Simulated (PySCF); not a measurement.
# doublet TlI+: levels of theory compared

We compute a comparison of 6 runs (U-revPBE/def2-TZVPP, U-wB97X/def2-TZVPP, UB2PLYP/def2-TZVPP, UCAM-B3LYP/def2-TZVPP, UTPSS/def2-TZVPP, USCS-MP2/def2-TZVPP) of doublet TlI+. The job is set up through a Python script.

The calculation is run with PySCF 2.14.0.

3 further runs of the same task are left out: 3 set aside as unsound or not needed.

**1. The molecule**

TlI+ has 2 atoms, charge +1, and is taken as a doublet. SMILES of the parent species: `[I][Tl]`. The shape is that of a PBE0-D4/def2-TZVP optimisation. That shape belongs to the parent species and isn't relaxed for this state.

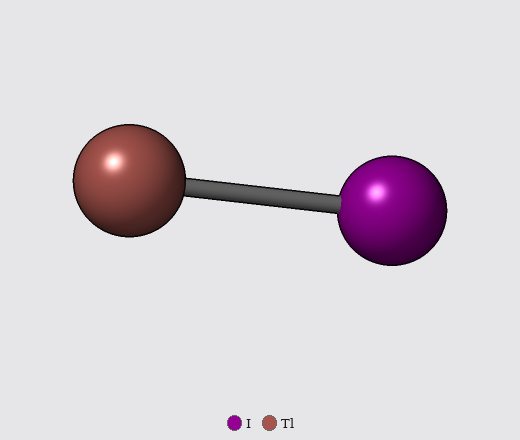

The structure, seen from a chosen angle (iodine purple, thallium brown).

**2. The energy at U-revPBE/def2-TZVPP (core potential) (run 1)**

input.py

```python
from pyscf import gto, dft

mol = gto.Mole()
mol.atom = 'I -0.000000 -0.000000 -0.008400; Tl 0.000000 0.000000 2.832460'
mol.charge = 1
mol.max_memory = 1860
mol.ecp = 'def2-svp'
mol.basis = 'def2-tzvpp'
mol.verbose = 4
mol.spin = 1
mol.build()

mf = dft.UKS(mol, xc='revpbe')
mf.grids.level = 5
mf.conv_tol = 1e-10
mf.kernel()
if not mf.converged:
    mf = mf.newton().run(mf.mo_coeff, mf.mo_occ)

etot = mf.e_tot
print('E = %.10f Eh' % etot)
```

Started as:

```console
$ OMP_NUM_THREADS=1 python input.py
```

What it wrote:

```text
PySCF version 2.14.0

[... 66 lines left out ...]
WARN: beta  nocc = 22  HOMO -0.409428402368289 >= LUMO -0.409428402368284
[... 6 lines left out ...]
WARN: beta  nocc = 22  HOMO -0.425299822123908 >= LUMO -0.425165645434554
[... 10 lines left out ...]
WARN: beta  nocc = 22  HOMO -0.43913037293386 >= LUMO -0.438610233438205
[... 48 lines left out ...]
converged SCF energy = -470.115543065612  <S^2> = 0.75329784  2S+1 = 2.0032951
E = -470.1155430656 Eh
```

Wall time 19 s (1 thread of Arm Neoverse V2, shared host); peak memory 0.5 GiB.

**3. A single-point energy at U-wB97X/def2-TZVPP (core potential) (run 2)**

calc.py

```python
from pyscf import gto, dft

mol = gto.M(
    atom='I -0.000000 -0.000000 -0.008400; Tl 0.000000 0.000000 2.832460',
    spin=1,
    max_memory=1860,
    basis='def2-tzvpp',
    charge=1,
    ecp='def2-svp',
    verbose=3,
)

mf = dft.UKS(mol, xc='wb97x')
mf.grids.level = 5
mf.conv_tol = 1e-10
mf.kernel()
if not mf.converged:
    mf = mf.newton().run(mf.mo_coeff, mf.mo_occ)

etot = mf.e_tot
print('E = %.10f Eh' % etot)
```

Started as:

```console
$ OMP_NUM_THREADS=1 python calc.py
```

What it wrote:

```text
WARN: HOMO -1.15798196429147 >= LUMO -1.15798196429146

WARN: HOMO -0.232546151650932 >= LUMO -0.232546151650919

converged SCF energy = -470.063985722469  <S^2> = 0.75834116  2S+1 = 2.0083238
E = -470.0639857225 Eh
```

It took 34 s on 1 thread of Arm Neoverse V2, shared host; peak memory 0.5 GiB.

Runs 3 to 5 aren't shown in full; the table further down has their settings and results.

**4. A single-point energy at USCS-MP2/def2-TZVPP (core potential) (run 6)**

job.py

```python
from pyscf import gto, mp

mol = gto.Mole()
mol.atom = '''
I      0.000000     0.000000    -0.015874
Tl     0.000000     0.000000     5.352574
'''
mol.basis = 'def2-tzvpp'
mol.charge = 1
mol.verbose = 3
mol.max_memory = 1860
mol.spin = 1
mol.ecp = {'I': 'def2-svp', 'Tl': 'def2-svp'}
mol.unit = 'bohr'
mol.build()

mf = mol.UHF()
mf.conv_tol = 1e-10
mf.kernel()
if not mf.converged:
    mf = mf.newton().run(mf.mo_coeff, mf.mo_occ)

pt = mp.MP2(mf, frozen=8).run()
energy = mf.e_tot + 1.2 * pt.e_corr_os + pt.e_corr_ss / 3
print('E = %.10f Eh' % energy)
```

Started as:

```console
$ OMP_NUM_THREADS=1 python job.py
```

What it wrote:

```text
converged SCF energy = -467.974452727106  <S^2> = 0.78953755  2S+1 = 2.0391543
E(UMP2) = -468.793433550146  E_corr = -0.818980823040072
E(SCS-UMP2) = -468.697830703068  E_corr = -0.723377975962176
E = -468.6978307031 Eh
```

It took 5.4 s on 1 thread of Arm Neoverse V2, shared host; peak memory 0.28 GiB.

**5. All runs side by side**

| run | level | frozen core orbitals | integration grid | energy (Eh) | HOMO energy (eV) | LUMO energy (eV) | ⟨S²⟩ | wall time |
| --- | --- | --- | --- | --- | --- | --- | --- | --- |
| 1 | U-revPBE/def2-TZVPP (core potential) | – | 5 | -470.115543 | -11.78 | -11.71 | 0.753 | 19 s |
| 2 | U-wB97X/def2-TZVPP (core potential) | – | 5 | -470.063986 | -15.17 | -8.94 | 0.758 | 34 s |
| 3 | UB2PLYP/def2-TZVPP (core potential) | 8 | 5 | -469.594296 | -13.81 | -9.59 | 0.763 | 20 s |
| 4 | UCAM-B3LYP/def2-TZVPP (core potential) | – | 5 | -469.948613 | -14.23 | -9.92 | 0.758 | 35 s |
| 5 | UTPSS/def2-TZVPP (core potential) | – | 5 | -469.829392 | -11.91 | -11.74 | 0.754 | 44 s |
| 6 | USCS-MP2/def2-TZVPP (core potential) | 8 | – | -468.697831 | -15.36 | -7.14 | 0.790 | 5.4 s |

**6. Summary of results**

| quantity | value |
| --- | --- |
| run 6: total energy | -468.69783 Eh |
| run 6: HOMO energy (Hartree–Fock orbitals) (highest over α and β) | -15.36 eV |
| run 6: LUMO energy (Hartree–Fock orbitals) (lowest over α and β) | -7.14 eV |
| run 6: correlation energy (8 core orbitals frozen) | -723.4 mEh |
| run 6: ⟨S²⟩ of the reference determinant | 0.790 |

In words: Totals of different functionals can't be ranked against each other. All runs together took 2.6 min, the longest 44 s.
